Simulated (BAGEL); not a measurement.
# HF/cc-pVDZ (density fitting with cc-pvqz-jkfit) run of C5H8 (spiropentane)

Aim: the energy change on altering one bond length of C5H8 (spiropentane) at HF/cc-pVDZ (density fitting with cc-pvqz-jkfit), from 2 runs. 

The calculation is run with BAGEL 1.2.2.

2 further runs of the same task are left out: 2 that didn't finish. Runs told in other sessions of the task aren't counted.

## Step 1: The structure to begin with

The species is C5H8 (13 atoms), meant as a singlet with charge 0. As SMILES, `C1CC12CC2`. The shape is that of a PBE0-D4/def2-TZVP optimisation.

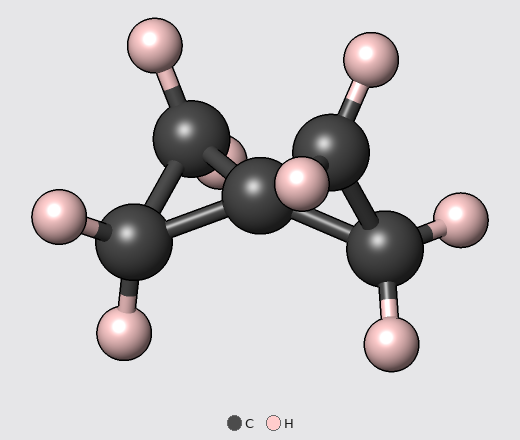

Viewed from a chosen angle; carbon dark grey, hydrogen pink.

## Step 2: The energy at HF/cc-pVDZ (density fitting with cc-pvqz-jkfit)

File job.json:

```json
{ "bagel" : [

{
  "title" : "molecule",
  "basis" : "cc-pvdz.json",
  "df_basis" : "cc-pvqz-jkfit",
  "angstrom" : "true",
  "geometry" : [
    { "atom" : "C", "xyz" : [      -0.628060,       0.286420,       1.300910 ] },
    { "atom" : "C", "xyz" : [      -1.017930,      -0.940960,       0.497180 ] },
    { "atom" : "C", "xyz" : [       0.000000,       0.000020,       0.000010 ] },
    { "atom" : "C", "xyz" : [       1.364390,      -0.073670,      -0.549380 ] },
    { "atom" : "C", "xyz" : [       0.281610,       0.728210,      -1.248690 ] },
    { "atom" : "H", "xyz" : [      -0.044530,       0.131660,       2.201560 ] },
    { "atom" : "H", "xyz" : [      -1.346770,       1.096080,       1.360470 ] },
    { "atom" : "H", "xyz" : [      -1.994280,      -0.942410,       0.025600 ] },
    { "atom" : "H", "xyz" : [      -0.692030,      -1.906820,       0.866690 ] },
    { "atom" : "H", "xyz" : [       1.684080,      -0.998620,      -1.016190 ] },
    { "atom" : "H", "xyz" : [       2.153040,       0.477550,      -0.049550 ] },
    { "atom" : "H", "xyz" : [      -0.114270,       0.333180,      -2.177600 ] },
    { "atom" : "H", "xyz" : [       0.354750,       1.809360,      -1.211000 ] }
  ]
},

{
  "title" : "hf"
},

{
  "title" : "print",
  "file" : "orbitals.molden",
  "orbitals" : "true"
}

]}
```

The basis set cc-pVDZ is read from a file made from the Basis Set Exchange's data (not shown).

On the command line:

```bash
$ BAGEL_NUM_THREADS=1 BAGEL job.json > job.out
```

What it wrote:

```text
* using 1 threads per process

  ===============================================================
  ===============================================================

  *** Geometry ***

  { "atom" : "C", "xyz" : [     -1.186861,      0.541255,      2.458364 ] },
  { "atom" : "C", "xyz" : [     -1.923609,     -1.778157,      0.939534 ] },
  { "atom" : "C", "xyz" : [      0.000000,      0.000038,      0.000019 ] },
  { "atom" : "C", "xyz" : [      2.578323,     -0.139216,     -1.038178 ] },
  { "atom" : "C", "xyz" : [      0.532166,      1.376117,     -2.359682 ] },
  { "atom" : "H", "xyz" : [     -0.084150,      0.248801,      4.160345 ] },
  { "atom" : "H", "xyz" : [     -2.545026,      2.071291,      2.570916 ] },
  { "atom" : "H", "xyz" : [     -3.768643,     -1.780897,      0.048377 ] },
  { "atom" : "H", "xyz" : [     -1.307747,     -3.603368,      1.637807 ] },
  { "atom" : "H", "xyz" : [      3.182450,     -1.887118,     -1.920321 ] },
  { "atom" : "H", "xyz" : [      4.068656,      0.902439,     -0.093636 ] },
  { "atom" : "H", "xyz" : [     -0.215939,      0.629619,     -4.115068 ] },
  { "atom" : "H", "xyz" : [      0.670380,      3.419195,     -2.288458 ] },

  Number of auxiliary basis functions:      938

  Since a DF basis is specified, we compute 2- and 3-index integrals:
    o Being stored without compression. Storage requirement is 0.091 GB

  Number of basis functions:      110
  Number of electrons      :       38

    * METHOD: MOLECULE                             1.30

  *** RHF ***

  === Nuclear Repulsion ===
   171.2821780888

      * DIIS with orbital gradients will be used.

  === RHF iteration (cc-pvdz.json) ===
      0       -193.75715760          0.01328636           0.23
      1       -193.90663862          0.00566686           0.23
      2       -193.92852906          0.00171627           0.23
      3       -193.93060345          0.00034432           0.23
      4       -193.93070153          0.00007332           0.22
      5       -193.93070586          0.00000876           0.23
      6       -193.93070600          0.00000213           0.24
      7       -193.93070600          0.00000049           0.22
      8       -193.93070600          0.00000007           0.23
      9       -193.93070600          0.00000003           0.23
     10       -193.93070600          0.00000001           0.23
     11       -193.93070600          0.00000000           0.24
    * SCF iteration converged.

    * Permanent dipole moment:
           (    0.000001,     0.000007,    -0.000002) a.u.

    * METHOD: HF                                   3.23

    * METHOD: PRINT                                0.03

  ===============================================================
```

It took 4.8 s on 1 thread of Arm Neoverse V1, shared host; peak memory 0.26 GiB.

## Step 3: The distorted shape at the same level

File job.json:

```json
{ "bagel": [

{
  "title": "molecule",
  "basis": "cc-pvdz.json",
  "df_basis": "cc-pvqz-jkfit",
  "angstrom": true,
  "geometry": [
    { "atom": "C", "xyz": [   -0.139894,    0.287145,    1.536696 ] },
    { "atom": "C", "xyz": [   -0.529764,   -0.940235,    0.732966 ] },
    { "atom": "C", "xyz": [    0.488166,    0.000745,    0.235796 ] },
    { "atom": "C", "xyz": [    1.852556,   -0.072945,   -0.313594 ] },
    { "atom": "C", "xyz": [    0.769776,    0.728935,   -1.012904 ] },
    { "atom": "H", "xyz": [    0.443636,    0.132385,    2.437346 ] },
    { "atom": "H", "xyz": [   -0.858604,    1.096805,    1.596256 ] },
    { "atom": "H", "xyz": [   -1.994280,   -0.942410,    0.025600 ] },
    { "atom": "H", "xyz": [   -0.203864,   -1.906095,    1.102476 ] },
    { "atom": "H", "xyz": [    2.172246,   -0.997895,   -0.780404 ] },
    { "atom": "H", "xyz": [    2.641206,    0.478275,    0.186236 ] },
    { "atom": "H", "xyz": [    0.373896,    0.333905,   -1.941814 ] },
    { "atom": "H", "xyz": [    0.842916,    1.810085,   -0.975214 ] }
  ]
},
{ "title": "hf" },
{ "title": "print", "file": "orbitals.molden", "orbitals": true }

]}
```

The basis set cc-pVDZ is read from a file made from the Basis Set Exchange's data (not shown).

On the command line:

```bash
$ BAGEL_NUM_THREADS=1 BAGEL job.json > job.out
```

What it wrote:

```text
* using 1 threads per process

  ===============================================================
  ===============================================================

  *** Geometry ***

  { "atom" : "C", "xyz" : [     -0.264361,      0.542625,      2.903935 ] },
  { "atom" : "C", "xyz" : [     -1.001109,     -1.776787,      1.385105 ] },
  { "atom" : "C", "xyz" : [      0.922500,      0.001408,      0.445590 ] },
  { "atom" : "C", "xyz" : [      3.500823,     -0.137846,     -0.592607 ] },
  { "atom" : "C", "xyz" : [      1.454666,      1.377488,     -1.914111 ] },
  { "atom" : "H", "xyz" : [      0.838351,      0.250171,      4.605916 ] },
  { "atom" : "H", "xyz" : [     -1.622526,      2.072661,      3.016487 ] },
  { "atom" : "H", "xyz" : [     -3.768643,     -1.780897,      0.048377 ] },
  { "atom" : "H", "xyz" : [     -0.385247,     -3.601998,      2.083378 ] },
  { "atom" : "H", "xyz" : [      4.104950,     -1.885748,     -1.474750 ] },
  { "atom" : "H", "xyz" : [      4.991156,      0.903809,      0.351935 ] },
  { "atom" : "H", "xyz" : [      0.706561,      0.630989,     -3.669497 ] },
  { "atom" : "H", "xyz" : [      1.592880,      3.420565,     -1.842887 ] },

  Number of auxiliary basis functions:      938

  Since a DF basis is specified, we compute 2- and 3-index integrals:
    o Being stored without compression. Storage requirement is 0.091 GB

  Number of basis functions:      110
  Number of electrons      :       38

    * METHOD: MOLECULE                             1.28

  *** RHF ***

  === Nuclear Repulsion ===
   169.4827953925

      * DIIS with orbital gradients will be used.

  === RHF iteration (cc-pvdz.json) ===
      0       -193.66188496          0.01341150           0.24
      1       -193.81499039          0.00629480           0.23
      2       -193.84284637          0.00180901           0.22
      3       -193.84550272          0.00038746           0.23
      4       -193.84564466          0.00009483           0.23
      5       -193.84565692          0.00002103           0.24
      6       -193.84565778          0.00000953           0.25
      7       -193.84565789          0.00000337           0.23
      8       -193.84565791          0.00000086           0.23
      9       -193.84565791          0.00000019           0.23
     10       -193.84565791          0.00000007           0.24
     11       -193.84565791          0.00000003           0.23
     12       -193.84565791          0.00000001           0.22
    * SCF iteration converged.

    * Permanent dipole moment:
           (   -0.301082,    -0.101446,    -0.083449) a.u.

    * METHOD: HF                                   3.50

    * METHOD: PRINT                                0.03

  ===============================================================
```

Run time: 5.1 s. Hardware: 1 thread of Arm Neoverse V1, shared host; peak memory 0.26 GiB.

## Step 4: What came out

Level: HF/cc-pVDZ (density fitting with cc-pvqz-jkfit).

| quantity | value |
| --- | --- |
| first shape: total energy | -193.93071 Eh |
| first shape: dipole moment | 0.00 D |
| first shape: HOMO energy | -10.56 eV |
| first shape: LUMO energy | 5.37 eV |
| first shape: HOMO–LUMO gap | 15.93 eV |
| distorted shape: total energy | -193.84566 Eh |
| distorted shape: dipole moment | 0.83 D |
| distorted shape: HOMO energy | -10.50 eV |
| distorted shape: LUMO energy | 3.74 eV |
| distorted shape: HOMO–LUMO gap | 14.24 eV |
| energy change with the C2–H8 bond stretched from 1.084 to 1.626 Å | 2.314 eV |

What this shows: With the C2–H8 bond stretched from 1.084 to 1.626 Å the energy rises by 2.31 eV (53 kcal/mol). The first shape isn't relaxed at this level, so the change isn't measured from a minimum.
